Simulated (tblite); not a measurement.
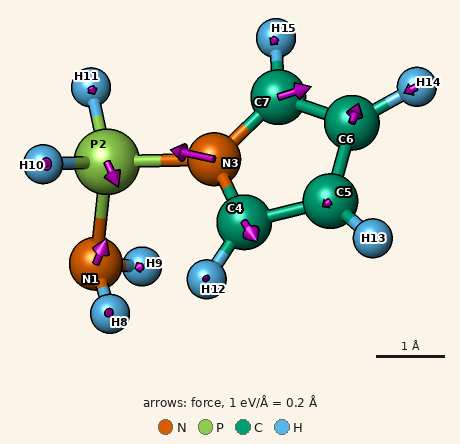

Starting geometry of C₄H₈N₂P (charge +1) with the computed forces as purple arrows. Style: ball-and-stick. Shown at a tilt.

These are results of tblite, GFN2-xTB geometry optimisation, gas phase, not measurements. 

### Is this structure relaxed? If not, where do the atoms go?

It isn't relaxed: the largest force vector, on N3, is 3.96 eV/Å. The final displacements have little in common with the starting forces (cosine between the two patterns 0.17). After 140 geometry steps the energy has fallen by 18.6 kcal/mol. The atom that moves furthest after the best rigid fit is H8 (1.31 Å). By element the largest moves are H 1.31 Å, N 0.34 Å, C 0.26 Å, P 0.19 Å. Some distances before and after: P2–N3 1.758 → 1.637 Å, N1–P2 1.736 → 1.628 Å, N3–C4 1.341 → 1.399 Å, P2–H10 1.435 → 1.382 Å. Among the angles between lasting bonds that change: P2–N1–H8 107.4° → 119.4°, P2–N1–H9 109.2° → 118.7°, N3–C7–H15 129.3° → 120.8°. Among other motions, torsion angles change about P2–N3 by about 20°.

The GFN2-xTB geometry optimisation behind this (15 atoms in its input) took 0.82 s on one thread of Arm Neoverse V1, with a peak memory of 0.18 GiB. The host was shared, so the time is rough.
